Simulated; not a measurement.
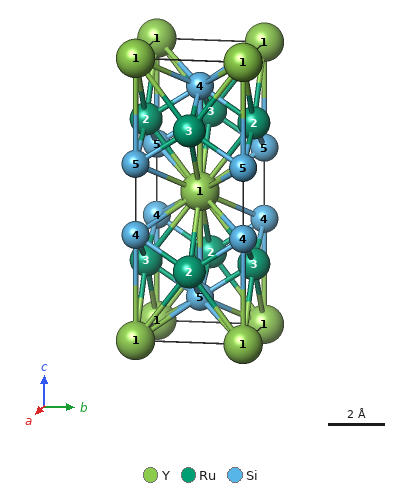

Figure 1. The structure as given in the input (ball-and-stick view of the cell 2 times as large as that of the calculation, set on its symmetry axes, seen slightly off an axis; atoms are numbered from 1 in the order of the input).

## YRu$_{2}$Si$_{2}$: single-point calculation

- system: YRu$_{2}$Si$_{2}$ (I4/mmm, 5 atoms in the cell)
- method: DFT, PBEsol, paw_fr, spin-orbit coupling

The structure was built on a prototype by a generator; it need not be a known phase. Figures and captions count atoms from 1; the log counts them from 0 in places.

**What the program printed**
```
basis.fft_grid_basis auto: the FFT boxes are laid along the combinations [[1, 0, 1], [0, 1, 1], [0, 0, 1]] of the cell's own vectors, 3.977, 3.977 and 5.918 Å long. The dense box has 27×27×40 points. Along the cell's own vectors, as sized, it would have 40×40×40, 2.19 times as many. Of the 16 symmetry operations that the crystal satisfies within crystal.symmetry.tolerance (time reversal apart; of a slab, those that keep its plane) the dense box along the cell's own vectors carries 16, and the one as laid loses 12 of those. basis.fft_grid_basis: typed keeps the cell's own vectors: state it where this run's energies or levels are differenced outside the engine with another run's, or held beside a run that keeps those vectors.
Engine: dft, x86_64-unknown-linux-gnu
Pseudopotentials: kind: paw_fr
Pseudopotential: Y, paw_fr, valence charge 11, recommended cutoff 420 eV (normal), Y.paw#standard-fr
Pseudopotential: Ru, paw_fr, valence charge 16, recommended cutoff 420 eV (normal), Ru.paw#standard-fr
Pseudopotential: Si, paw_fr, valence charge 4, recommended cutoff 420 eV (normal), Si.paw#standard-fr
Functional definition: PBEsol
  exchange = pbesol_x
  correlation = pbesol_c
non-collinear run that drives no moment, with spin-orbit: no starting moment large enough to seed its density (crystal.atoms[].spin), no starting occupations that ask for one, no magnetisation constraint and no magnetic field, so the semilocal B_xc is pinned to zero
Crystal: 5 atoms, lattice volume = 82.352 Å³
Basis set: ecut = 420 eV, 1613 PW (Γ), FFT grids on a1+a3, a2+a3, a3, exchange–correlation on 54×54×80 points (8 copies of the dense FFT grid, shifted against one another)
Bands: 62, of which v1, the nominal top of the filled ones, is band 51 counted from 1 (50 counted from 0)
Symmetry: 16 space group operations + 16 with time reversal
Magnetic group: BNS 139.532 (UNI 1192), of the structure as read, at distance tolerance 4.4e-5 Å
k-points: 102 of 1000
Projection manifold: j_resolved (fully-relativistic pseudo-atomic orbitals)
Non-local potential: Y, projectors of the file, l = 0: 3, l = 1: 4, l = 2: 4, l = 3: 2
Non-local potential: Ru, projectors of the file, l = 0: 3, l = 1: 4, l = 2: 4, l = 3: 2
Non-local potential: Si, projectors of the file, l = 0: 2, l = 1: 4, l = 2: 4
PAW form: soft (Blöchl's): semilocal exchange-correlation on the pseudo side does not see the compensation charge
PAW frozen core: Y, regenerated for the run's functional, and the local potential with it (the file was generated under x = pbe(κ = 0.804, μ = 0.2195149727645171), c = pbe(β = 0.06672455060314922))
PAW frozen core: Ru, regenerated for the run's functional, and the local potential with it (the file was generated under x = pbe(κ = 0.804, μ = 0.2195149727645171), c = pbe(β = 0.06672455060314922))
PAW frozen core: Si, regenerated for the run's functional, and the local potential with it (the file was generated under x = pbe(κ = 0.804, μ = 0.2195149727645171), c = pbe(β = 0.06672455060314922))
PAW one-centre angular grid: Y, 590 points (default); XC on 64 Gauss nodes
PAW one-centre angular grid: Ru, 590 points (default); XC on 64 Gauss nodes
PAW one-centre angular grid: Si, 110 points (default); XC on 64 Gauss nodes
Initial density: superposition of atomic densities (chi_scale 0.1, normalization cell, long waves kept (reshape's long-wave potential 0.00 eV rms))
Initial wavefunctions: pseudopotential atomic-orbital guess
Functional: x = pbesol(κ = 0.804, μ = 0.12345679012345678), c = pbesol(β = 0.046)
SCF iter   1: F=—  HF=-16685.882890 eV  |F-HF|=—  |Δ(HF+E_count)|=         —  Δρ=1.77e-1  dr2=5.26e1  dr2_m=0.00e0 (ungated)  ethr=3.10e-3  |M|=0.00e0 ∫|m|=0.00e0 μB  |m|>n=0.0e0 m-floor=0.0e0 τ_xc=0.0e0  β_m=0.30  ⟨swp⟩=6.0  Hψ=13884  notcnv=0  defer=10
preconditioner: auto → Kerker (q_TF=auto, 2.519 Å⁻¹)  [metal: Δε(μ)=0.004 eV  Ē_g=5.562 eV  σ=0.050 eV  W_gap=0.05  n_scr=24 (ndim 8)  ℏωp=21.3 eV  f_vac=0.000  D(μ)=6.90/eV (n_scr^D=78)]
spin=Noncollinear: Kerker preconditioning applied to the charge; magnetization (m_x, m_y, m_z) channels mix plain (no charge-response kernel on spin).
SCF iter   2: F=—  HF=-16679.668760 eV  |F-HF|=—  |Δ(HF+E_count)|=    6.21e0  Δρ=5.47e-2  dr2=3.78e0  dr2_m=0.00e0 (ungated)  ethr=3.10e-3  |M|=0.00e0 ∫|m|=0.00e0 μB  |m|>n=0.0e0 m-floor=0.0e0 τ_xc=0.0e0  β_m=0.35  ⟨swp⟩=3.3  Hψ=7214  notcnv=0  defer=434
SCF iter   3: F=—  HF=-16679.163660 eV  |F-HF|=—  |Δ(HF+E_count)|=   5.05e-1  Δρ=2.04e-2  dr2=1.86e-1  dr2_m=0.00e0 (ungated)  ethr=3.10e-3  |M|=0.00e0 ∫|m|=0.00e0 μB  |m|>n=0.0e0 m-floor=0.0e0 τ_xc=0.0e0  β_m=0.64  ⟨swp⟩=2.9  Hψ=5066  notcnv=0  defer=468
SCF iter   4: F=—  HF=-16679.192809 eV  |F-HF|=—  |Δ(HF+E_count)|=   2.91e-2  Δρ=7.74e-3  dr2=3.76e-2  dr2_m=0.00e0 (ungated)  ethr=3.65e-4  |M|=0.00e0 ∫|m|=0.00e0 μB  |m|>n=0.0e0 m-floor=0.0e0 τ_xc=0.0e0  β_m=0.60  ⟨swp⟩=2.9  Hψ=5955  notcnv=0  defer=468
SCF iter   5: F=—  HF=-16679.184793 eV  |F-HF|=—  |Δ(HF+E_count)|=   8.02e-3  Δρ=3.45e-3  dr2=9.14e-3  dr2_m=0.00e0 (ungated)  ethr=7.37e-5  |M|=0.00e0 ∫|m|=0.00e0 μB  |m|>n=0.0e0 m-floor=0.0e0 τ_xc=0.0e0  β_m=0.80  ⟨swp⟩=1.4  Hψ=3466  notcnv=0  defer=468
SCF iter   6: F=—  HF=-16679.182016 eV  |F-HF|=—  |Δ(HF+E_count)|=   2.78e-3  Δρ=7.27e-4  dr2=4.45e-4  dr2_m=0.00e0 (ungated)  ethr=1.79e-5  |M|=0.00e0 ∫|m|=0.00e0 μB  |m|>n=0.0e0 m-floor=0.0e0 τ_xc=0.0e0  β_m=0.88  ⟨swp⟩=2.6  Hψ=5162  notcnv=0  defer=468
SCF iter   7: F=—  HF=-16679.181895 eV  |F-HF|=—  |Δ(HF+E_count)|=   1.22e-4  Δρ=2.79e-4  dr2=7.07e-5  dr2_m=0.00e0 (ungated)  ethr=8.72e-7  |M|=0.00e0 ∫|m|=0.00e0 μB  |m|>n=0.0e0 m-floor=0.0e0 τ_xc=0.0e0  β_m=0.94  ⟨swp⟩=2.5  Hψ=4823  notcnv=0  defer=468
SCF iter   8: F=—  HF=-16679.181874 eV  |F-HF|=—  |Δ(HF+E_count)|=   2.11e-5  Δρ=7.00e-5  dr2=4.52e-6  dr2_m=0.00e0 (ungated)  ethr=1.39e-7  |M|=0.00e0 ∫|m|=0.00e0 μB  |m|>n=0.0e0 m-floor=0.0e0 τ_xc=0.0e0  β_m=0.97  ⟨swp⟩=2.4  Hψ=4622  notcnv=0  defer=468
SCF iter   9: F=—  HF=-16679.181872 eV  |F-HF|=—  |Δ(HF+E_count)|=   1.48e-6  Δρ=1.87e-5  dr2=2.80e-7  dr2_m=0.00e0 (ungated)  ethr=8.86e-9  |M|=0.00e0 ∫|m|=0.00e0 μB  |m|>n=0.0e0 m-floor=0.0e0 τ_xc=0.0e0  β_m=0.99  ⟨swp⟩=2.0  Hψ=4559  notcnv=0  defer=468
SCF iter  10: F=-16679.181872 eV  HF=-16679.181872 eV  |F-HF|=6.32e-9  |Δ(HF+E_count)|=   6.68e-8  Δρ=3.05e-6  dr2=8.44e-9  dr2_m=0.00e0 (ungated)  ethr=1.96e-10  |M|=0.00e0 ∫|m|=0.00e0 μB  |m|>n=0.0e0 m-floor=0.0e0 τ_xc=0.0e0  ⟨swp⟩=4.0  Hψ=11180  notcnv=0
SCF 1 converged in 10 iterations: F = -16679.181872 eV  dr2 = 8.44e-9
  greatest PAW one-centre occupation: 0.999 electrons in one spin orbital (limit 2), on the Ru atom at site 2 (counted from 0), in its partial waves of l = 0
```

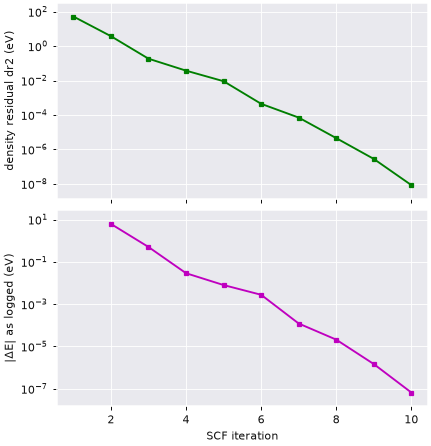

Figure 2. Convergence of the self-consistent field: density residual dr2 and size of the energy change against the SCF iteration. The residual falls at every step.

```
SCF converged after 10 iterations
Magnetization: |M| = 0.0000 μB,  M = (+0.0000, +0.0000, +0.0000) μB
Absolute magnetization: 0.0000 μB (∫|m|)
  site 0: m = (+0.0000, +0.0000, +0.0000) μB, |m| = 0.0000 μB  (R = 1.28 Å)
  site 1: m = (+0.0000, +0.0000, +0.0000) μB, |m| = 0.0000 μB  (R = 0.98 Å)
  site 2: m = (+0.0000, +0.0000, +0.0000) μB, |m| = 0.0000 μB  (R = 0.98 Å)
  site 3: m = (+0.0000, +0.0000, +0.0000) μB, |m| = 0.0000 μB  (R = 0.98 Å)
  site 4: m = (+0.0000, +0.0000, +0.0000) μB, |m| = 0.0000 μB  (R = 0.98 Å)
Free energy (F): -16679.181872 eV
Harris-Foulkes:  -16679.181872 eV  (|F-HF|=6.32e-9)
Internal energy: -16679.177078 eV  (E = F + TS)
E sigma→0 (E₀):  -16679.179475 eV
Entropy (-TS):   -0.004794 eV (-0.959 meV/atom)
Fermi energy:    14.656758 eV
--- Per-component energies (eV) ---
  E_band       = -355.249498
  E_kinetic    = 1424.941515
  E_local      = -4751.222766  (includes V_loc(G=0)·N_el)
  E_nonlocal   = 793.198792
  E_hartree    = 1729.924221
  E_xc         = -665.111834
  E_vxc        = -775.869761  (∫ρ·V_xc dr)
  E_paw        = -10574.553819  (= ΣΔE_a)
  E_vpaw       = -506.138876  (= ΣTr[D̂ρ^β])
  E_aug_tail   = -0.000346  (compensation charges beyond the density's cutoff)
  E_ewald      = -4637.074888
  E_core_change = 0.722046  (= ΣΔE_core)
  E_smearing   = -0.004794  (= −TS)
  E_closure    = -0.000000  (closes the sum)
  Σ components = -16679.181872   (vs F -16679.181872, Δ=0.00e0)
--- Forces (eV/Å), atoms counted from 1 ---
  atom   1  Y      0.00000000     0.00000000    -0.00000000
  atom   2  Ru    -0.00000000     0.00000000     0.00000000
  atom   3  Ru    -0.00000000     0.00000000     0.00000000
  atom   4  Si     0.00000000     0.00000000    -0.06371086
  atom   5  Si     0.00000000     0.00000000     0.06371086
  max |Σ_I F_I| component: 1.47e-17 eV/Å
--- Stress (GPa, compression-positive) ---
        3.516213       0.000000       0.000000
        0.000000       3.516213       0.000000
        0.000000      -0.000000     -10.984816
  P = ⅓ Tr σ = -1.3175 GPa (-13.175 kbar)
```

This output came from the following input.

**The input**
```yaml
crystal:
  lattice:
    - [-1.9883978536, 1.9883978536, 5.2072399235]
    - [1.9883978536, -1.9883978536, 5.2072399235]
    - [1.9883978536, 1.9883978536, -5.2072399235]
  atoms:
    - { symbol: "Y", position: [0.0, 0.0, 0.0] }
    - { symbol: Ru, position: [0.75, 0.25, 0.5] }
    - { symbol: Ru, position: [0.25, 0.75, 0.5] }
    - { symbol: Si, position: [0.374, 0.374, 0.0] }
    - { symbol: Si, position: [0.626, 0.626, 0.0] }
basis:
  ecutwfc: 420
  ecutrho_ratio: 4
kpoints:
  mp_grid: { grid: [10, 10, 10] }
hamiltonian:
  xc: pbesol
  pseudopotentials: { kind: paw_fr }
scf:
  occupations: { method: gaussian, width: 0.05 }
  lower_state_search: "off"
output:
  forces: true
  stress: true
magnetization:
  noncollinear: true
  spin_orbit: true
```

Launch command:
```bash
dft run input.yaml --threads 8 --pin off --max-ram 15360MiB --backend cpu --events-out ev --progress --plain --runs-dir out
```

**Key numbers**

| quantity | value |
| --- | --- |
| outcome | converged |
| space group (tolerance 0.01 Å) | I4/mmm (139) |
| electrons treated | 51 |
| free energy | −16679.1819 eV |
| Fermi energy | 14.657 eV |
| net moment of the cell | 0.00 μB |
| integrated absolute moment | 0.00 μB |
| pressure | −1.32 GPa |
| largest force (length of the vector) | 0.064 eV/Å |
| hardware | 8 threads of AMD EPYC (Zen 5), 32 GiB of memory available, shared host |
| wall time | 4.1 s (CPU time 30 s) |
| peak memory | 1.4 GiB |

Settings chosen away from the usual ones: scf.lower_state_search = "off", hamiltonian.pseudopotentials = {"kind": "paw_fr"}, magnetization = {"noncollinear": true, "spin_orbit": true}.
